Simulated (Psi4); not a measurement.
Run report: Si2NH6, single-point calculation

Si2NH6, multiplicity 2, SMILES [SiH2]N[SiH3], computed with wB97X-D/def2-SVP, UKS (Psi4 1.11).

The geometry comes from this level: PBE0-D4/def2-TZVP.

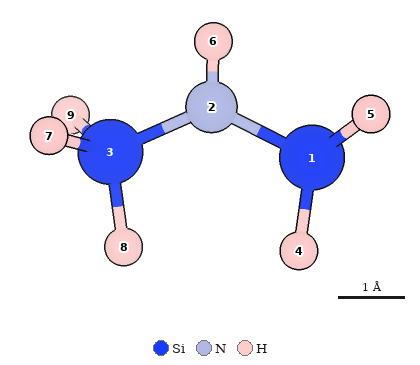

The structure as given in the input (ball-and-stick view, seen at a tilt; atoms are numbered from 1 in the order of the input). Bond lengths as drawn: H–N 1.01 Å, H–Si 1.48 to 1.49 Å and N–Si 1.73 Å.

**Input file (input.dat)**
```
memory 1.6 GB

molecule molecule1 {
  0 2
  Si    -1.200900     0.925300    -0.948400
  N      0.196900     0.625800     0.025200
  Si     0.611700    -0.820500     0.880200
  H     -1.616500    -0.372000    -1.554500
  H     -0.842900     1.913400    -2.010900
  H      0.764100     1.439300     0.222200
  H      1.982600    -1.276500     0.525400
  H     -0.378200    -1.853400     0.488500
  H      0.571600    -0.627700     2.355400
  symmetry c1
}

set {
  basis def2-SVP
  reference uks
  puream true
  scf_type pk
  dft_radial_points 15
  dft_spherical_points 26
  maxiter 100
}

energy("wb97x-d")
print_variables()
```

Run on 1 thread of Intel Xeon (Granite Rapids), 12 GiB of memory available, shared host.

Command:
```bash
psi4 -i input.dat -o output.dat -n 1
```

**Output**
```
Psi4 1.11 release

   => Loading Basis Set <=

    Name: DEF2-SVP
    Role: ORBITAL
    Keyword: BASIS

   => WB97X-D: Empirical Dispersion <=

    Chai and Head-Gordon Dispersion Correction

        s6 =       1.000000

         ---------------------------------------------------------
                                   SCF
                              UKS Reference
                        1 Threads,   1525 MiB Core
         ---------------------------------------------------------

  ==> Geometry <==

    Molecular point group: c1
    Full point group: C1

    Geometry (in Angstrom), charge = 0, multiplicity = 2:

       Center              X                  Y                   Z               Mass
    ------------   -----------------  -----------------  -----------------  -----------------
         SI          -1.026667594682     0.781726714825    -0.928284648700    27.976926534650
         N            0.371132405318     0.482226714825     0.045315351300    14.003074004430
         SI           0.785932405318    -0.964073285175     0.900315351300    27.976926534650
         H           -1.442267594682    -0.515573285175    -1.534384648700     1.007825032230
         H           -0.668667594682     1.769826714825    -1.990784648700     1.007825032230
         H            0.938332405318     1.295726714825     0.242315351300     1.007825032230
         H            2.156832405318    -1.420073285175     0.545515351300     1.007825032230
         H           -0.203967594682    -1.996973285175     0.508615351300     1.007825032230
         H            0.745832405318    -0.771273285175     2.375515351300     1.007825032230

  Running in c1 symmetry.

  Rotational constants: A =      0.92088  B =      0.10501  C =      0.09845 [cm^-1]
  Rotational constants: A =  27607.23634  B =   3148.02463  C =   2951.52028 [MHz]
  Nuclear repulsion =  147.533691464414403

  Charge       = 0
  Multiplicity = 2
  Electrons    = 41
  Nalpha       = 21
  Nbeta        = 20

  ==> Algorithm <==

  SCF Algorithm Type is PK.
  DIIS enabled.
  MOM disabled.
  Fractional occupation disabled.
  Guess Type is SAD.
  Energy threshold   = 1.00e-06
  Density threshold  = 1.00e-06
  Integral threshold = 1.00e-12

  ==> Primary Basis <==

  Basis Set: DEF2-SVP
    Blend: DEF2-SVP
    Number of shells: 40
    Number of basis functions: 80
    Number of Cartesian functions: 83
    Spherical Harmonics?: true
    Max angular momentum: 2

  ==> DFT Potential <==

   => LibXC <=

    Version 7.1.2

   => Composite Functional: WB97X-D <=

    wB97X-D Hyb-GGA Exchange-Correlation Functional

    Deriv               =              1
    GGA                 =           TRUE
    Meta                =          FALSE

    Exchange Hybrid     =           TRUE
    MP2 Hybrid          =          FALSE

   => Exchange-Correlation Functionals <=

    1.0000   wB97X-D range-separated functional

   => Exact (HF) Exchange <=

    0.7780            HF,LR [omega = 0.2000]
    0.2220               HF

   => LibXC Density Thresholds  <==

    XC_HYB_GGA_XC_WB97X_D:  1.00E-14

   => Molecular Quadrature <=

    Radial Scheme          =       TREUTLER
    Pruning Scheme         =           NONE
    Nuclear Scheme         =       TREUTLER

    Blocking Scheme        =         OCTREE
    BS radius alpha        =              1
    Pruning alpha          =              1
    Radial Points          =             15
    Spherical Points       =             26
    Total Points           =           3421
    Total Blocks           =             47
    Max Points             =            192
    Max Functions          =             79
    Weights Tolerance      =       1.00E-15

  ==> Integral Setup <==

  Using in-core PK algorithm.
   Calculation information:
      Number of atoms:                   9
      Number of AO shells:              40
      Number of primitives:             78
      Number of atomic orbitals:        83
      Number of basis functions:        80

      Integral cutoff                 1.00e-12
      Number of threads:                 1

  Performing in-core PK
  Using 15751260 doubles for integral storage.
  We computed 307228 shell quartets total.
  Whereas there are 336610 unique shell quartets.

  Computing range-separated integrals for PK
  We computed 307228 wK shell quartets total.
  Whereas there are 336610 wK unique shell quartets.

  ==> DiskJK: Disk-Based J/K Matrices <==

    J tasked:                  Yes
    K tasked:                  Yes
    wK tasked:                 Yes
    Omega:               2.000E-01
    Memory [MiB]:             1137
    Schwarz Cutoff:          1E-12

  Cached 100.0% of DFT collocation blocks in 0.007 [GiB].

  Minimum eigenvalue in the overlap matrix is 1.0661731824E-02.
  Reciprocal condition number of the overlap matrix is 2.1513806401E-03.
    Using symmetric orthogonalization.

  ==> Pre-Iterations <==

  SCF Guess: Superposition of Atomic Densities via on-the-fly atomic UHF (no occupation information).

   -------------------------
    Irrep   Nso     Nmo
   -------------------------
     A         80      80
   -------------------------
    Total      80      80
   -------------------------

  ==> Iterations <==

                        Total Energy        Delta E     RMS |[F,P]|

   @UKS iter SAD:  -636.40593770418695   -6.36406e+02   0.00000e+00
   @UKS iter   1:  -636.89342055781344   -4.87483e-01   7.13695e-03 ADIIS/DIIS
   @UKS iter   2:  -636.84579708637091    4.76235e-02   8.14056e-03 ADIIS/DIIS
   @UKS iter   3:  -637.04259737634936   -1.96800e-01   4.91693e-04 ADIIS/DIIS
   @UKS iter   4:  -637.04368892115235   -1.09154e-03   1.12083e-04 ADIIS/DIIS
   @UKS iter   5:  -637.04377888425461   -8.99631e-05   2.85051e-05 DIIS
   @UKS iter   6:  -637.04378823172090   -9.34747e-06   8.39371e-06 DIIS
   @UKS iter   7:  -637.04378954422862   -1.31251e-06   2.77356e-06 DIIS
   @UKS iter   8:  -637.04378968432445   -1.40096e-07   8.98365e-07 DIIS
  Energy and wave function converged.

  ==> Post-Iterations <==

   Electrons on quadrature grid:
      Nalpha   =   21.0235405377 ; deviation = 2.354e-02
      Nbeta    =   20.0233435104 ; deviation = 2.334e-02
      Ntotal   =   41.0468840481 ; deviation = 4.688e-02

   @Spin Contamination Metric:   1.759004103E-03
   @S^2 Expected:                7.500000000E-01
   @S^2 Observed:                7.517590041E-01
   @S   Expected:                5.000000000E-01
   @S   Observed:                5.000000000E-01

    Orbital Energies [Eh]
    ---------------------

    Alpha Occupied:

       1A    -66.274854     2A    -66.263985     3A    -14.449039
       4A     -5.412122     5A     -5.402378     6A     -3.763815
       7A     -3.762674     8A     -3.761956     9A     -3.755236
      10A     -3.752539    11A     -3.751472    12A     -0.949374
      13A     -0.649684    14A     -0.629420    15A     -0.534792
      16A     -0.474179    17A     -0.453837    18A     -0.434021
      19A     -0.420646    20A     -0.381970    21A     -0.261619

    Alpha Virtual:

      22A      0.079160    23A      0.124708    24A      0.138653
      25A      0.147294    26A      0.160829    27A      0.169124
      28A      0.187371    29A      0.200612    30A      0.265414
      31A      0.324683    32A      0.381966    33A      0.389456
      34A      0.412456    35A      0.438813    36A      0.456709
      37A      0.480162    38A      0.497614    39A      0.541410
      40A      0.563756    41A      0.594740    42A      0.606699
      43A      0.613324    44A      0.638558    45A      0.660243
      46A      0.706875    47A      0.742375    48A      0.798964
      49A      0.931330    50A      0.948961    51A      0.970355
      52A      0.999234    53A      1.004811    54A      1.009266
      55A      1.045656    56A      1.129588    57A      1.225317
      58A      1.464356    59A      1.485741    60A      1.540628
      61A      1.612766    62A      1.642204    63A      1.702462
      64A      1.715068    65A      1.759922    66A      1.790320
      67A      1.805492    68A      1.817855    69A      2.024900
      70A      2.072000    71A      2.111640    72A      2.182844
      73A      2.255946    74A      2.271170    75A      2.279048
      76A      2.421851    77A      2.621312    78A      2.678970
      79A      2.776354    80A      3.269785

    Beta Occupied:

       1A    -66.274872     2A    -66.261523     3A    -14.446064
       4A     -5.412162     5A     -5.398965     6A     -3.763906
       7A     -3.762693     8A     -3.761980     9A     -3.750721
      10A     -3.749457    11A     -3.746949    12A     -0.941453
      13A     -0.645998    14A     -0.617369    15A     -0.527285
      16A     -0.466128    17A     -0.448162    18A     -0.430969
      19A     -0.413211    20A     -0.359893

    Beta Virtual:

      21A     -0.019269    22A      0.084067    23A      0.134159
      24A      0.139784    25A      0.153167    26A      0.163716
      27A      0.173640    28A      0.193391    29A      0.204443
      30A      0.264115    31A      0.325344    32A      0.383156
      33A      0.391395    34A      0.413198    35A      0.449771
      36A      0.470081    37A      0.485288    38A      0.509181
      39A      0.545783    40A      0.577295    41A      0.598803
      42A      0.614778    43A      0.624867    44A      0.643981
      45A      0.665395    46A      0.717302    47A      0.758165
      48A      0.803918    49A      0.937823    50A      0.954371
      51A      0.974395    52A      1.002903    53A      1.012519
      54A      1.016528    55A      1.047185    56A      1.134996
      57A      1.227697    58A      1.464627    59A      1.489250
      60A      1.549362    61A      1.616460    62A      1.644973
      63A      1.707575    64A      1.722325    65A      1.761708
      66A      1.798262    67A      1.806164    68A      1.818449
      69A      2.025875    70A      2.072814    71A      2.118033
      72A      2.187091    73A      2.258665    74A      2.276638
      75A      2.279730    76A      2.432211    77A      2.629401
      78A      2.688416    79A      2.780254    80A      3.273442

    Final Occupation by Irrep:
              A
    DOCC [    20 ]
    SOCC [     1 ]
    NA   [    21 ]
    NB   [    20 ]

  @UKS Final Energy:  -637.04378968432445

   => Energetics <=

    Nuclear Repulsion Energy =            147.5336914644144031
    One-Electron Energy =               -1173.4991232578270228
    Two-Electron Energy =                 425.4024022510636200
    DFT Exchange-Correlation Energy =     -36.4778307671785598
    Empirical Dispersion Energy =          -0.0029293747969865
    VV10 Nonlocal Energy =                  0.0000000000000000
    Total Energy =                       -637.0437896843244516

  UHF NO Occupations:
  HONO-2 :   19  A 1.9998845
  HONO-1 :   20  A 1.9993234
  HONO-0 :   21  A 1.0000000
  LUNO+0 :   22  A 0.0006766
  LUNO+1 :   23  A 0.0001155
  LUNO+2 :   24  A 0.0000397
  LUNO+3 :   25  A 0.0000226

Computation Completed

Properties will be evaluated at   0.000000,   0.000000,   0.000000 [a0]

Properties computed using the SCF density matrix

 Multipole Moments:

 ------------------------------------------------------------------------------------
     Multipole            Electronic (a.u.)      Nuclear  (a.u.)        Total (a.u.)
 ------------------------------------------------------------------------------------

 L = 1.  Multiply by 2.5417464519 to convert [e a0] to [Debye]
 Dipole X            :         -1.0868655            1.4243407            0.3374751
 Dipole Y            :          1.7495641           -1.5412695            0.2082946
 Dipole Z            :          0.0418846            0.1368717            0.1787563
 Magnitude           :                                                    0.4350056

 ------------------------------------------------------------------------------------

	total time  =          2 seconds =       0.03 minutes

  Variable Map:
  ----------------------------------------------------------------------------
  "CURRENT ENERGY"                       =>    -637.043789684324
  "CURRENT REFERENCE ENERGY"             =>    -637.043789684324
  "DD SOLVATION ENERGY"                  =>       0.000000000000
  "DFT FUNCTIONAL TOTAL ENERGY"          =>    -637.040860309527
  "DFT TOTAL ENERGY"                     =>    -637.043789684324
  "DFT VV10 ENERGY"                      =>       0.000000000000
  "DFT XC ENERGY"                        =>     -36.477830767179
  "DISPERSION CORRECTION ENERGY"         =>      -0.002929374797
  "GRID ELECTRONS ALPHA"                 =>      21.023540537700
  "GRID ELECTRONS BETA"                  =>      20.023343510409
  "GRID ELECTRONS TOTAL"                 =>      41.046884048109
  "NUCLEAR REPULSION ENERGY"             =>     147.533691464414
  "ONE-ELECTRON ENERGY"                  =>   -1173.499123257827
  "PCM POLARIZATION ENERGY"              =>       0.000000000000
  "PE ENERGY"                            =>       0.000000000000
  "SCF ITERATION ENERGY"                 =>    -637.043789684324
  "SCF ITERATIONS"                       =>       8.000000000000
  "SCF TOTAL ENERGY"                     =>    -637.043789684324
  "TWO-ELECTRON ENERGY"                  =>     425.402402251064
  "WB97X-D DISPERSION CORRECTION ENERGY" =>      -0.002929374797
  "XC GRID RADIAL POINTS"                =>      15.000000000000
  "XC GRID SPHERICAL POINTS"             =>      26.000000000000
  "XC GRID TOTAL POINTS"                 =>    3421.000000000000

  Array Variable Map:
  ----------------------------------------------------------------------------
  "CURRENT DIPOLE"                       =>       0.337475126504 ... 0.178756301529 1 by 3
  "SCF DIPOLE"                           =>       0.337475126504 ... 0.178756301529 1 by 3
  "SCF TOTAL ENERGIES"                   =>    -636.405937704187 ... -637.043789684324 1 by 9

    Psi4 run time: 0:00:02.19
```

**Key numbers**

| quantity | value |
| --- | --- |
| outcome | converged |
| total energy | −637.043790 hartree |
| dispersion energy | −0.002929 hartree |
| basis functions | 80 |
| ⟨S²⟩ | 0.752 |
| dipole moment | 1.11 D |
| wall time | 3 s |
| peak memory | 0.32 GiB |

These settings are looser than, or depart from, a standard set-up, so the numbers are not reference values for this system.
